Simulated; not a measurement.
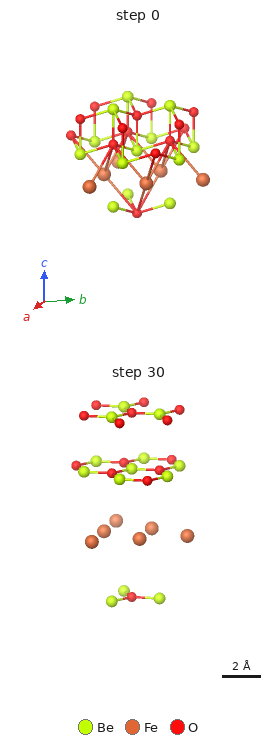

The structure of solid Be2FeO2 (built on the EuMn2P2 type) (coarse preliminary run) before (top) and after (bottom) a relaxation, at one scale.

The picture is a ball-and-stick view of the atoms within 4.2 Å of the atom that moves most (axes of the cell of the calculation), seen slightly off an axis.

Case: EuMn2P2 type (P-3m1, No. 164).

Level of theory: DFT PBE, scalar-relativistic, plane waves, PAW.

Input file:
```yaml
crystal:
  lattice:
    - [3.1464953308, 0.0, 0.0]
    - [-1.5732476654, 2.7249448894, 0.0]
    - [0.0, 0.0, 5.3421326744]
  atoms:
    - { symbol: Be, position: [0.3333333333, 0.6666666667, 0.26] }
    - { symbol: Be, position: [0.6666666667, 0.3333333333, 0.74] }
    - { symbol: Fe, position: [0.0, 0.0, 0.0], spin: 2.93 }
    - { symbol: O, position: [0.3333333333, 0.6666666667, 0.62], spin: 0.18 }
    - { symbol: O, position: [0.6666666667, 0.3333333333, 0.38], spin: 0.18 }
basis:
  ecutwfc: 420
kpoints:
  mp_grid: { grid: [6, 6, 4] }
hamiltonian:
  xc: pbe
scf:
  occupations: { method: gaussian, width: 0.1 }
  lower_state_search: "off"
output:
  forces: true
  stress: true
  eigenvalues: true
  populations: true
magnetization:
  spin_polarized: true
relax:
  adjacent_minimum: "off"
  f_tol: 0.04
  max_steps: 70
  cell: { stress_tol: 0.4 }
```

Launched with:
```bash
dft run input.yaml --threads 1 --pin off --max-ram 2560MiB --backend cpu --events-out ev --progress --plain --runs-dir out
```

Q: Summarise the run.

A: The largest moves relative to the cell, 0.88 Å, are those of Be1 and Be2. Be1 goes along +c. By element the largest moves are Be 0.88 Å, O 0.32 Å. Fe stays in place. Cell: a = b 3.146 → 2.649 Å (−15.8 %), c 5.342 → 10.077 Å (+88.6 %). Volume +33.7 %. Near-neighbour distances that change, for instance: Be1–O4 1.923 → 3.065 Å, Fe3–O4 2.724 → 3.827 Å, Be1–O5 1.926 → 1.530 Å. Bonds break, among them: Be1–O4 (1.92 → 3.06 Å), Be2–O5 (1.92 → 3.06 Å). Bond angles that change, for instance: Be1–O5–Be1 109.5° → 120.0°, O5–Be1–O5 109.5° → 120.0°. The space group stays P-3m1 (No. 164). After 24 accepted moves (30 points after the start) the energy has fallen by 1268 meV per atom. Largest force component: 4.8 eV/Å at the start, 0.0045 eV/Å at the end. Pressure: −8.55 GPa at the start and 0.08 GPa at the end. The line search rejected the trial step at point 27 of the run. The SCF was repeated 5 times at an unchanged geometry on a basis and grid sized afresh for the cell, which shifted the energy by 67.7 meV per atom at most. Cost: 2.5 min on 1 thread of Arm Neoverse V2, with other jobs on the host, peak memory 0.36 GiB.
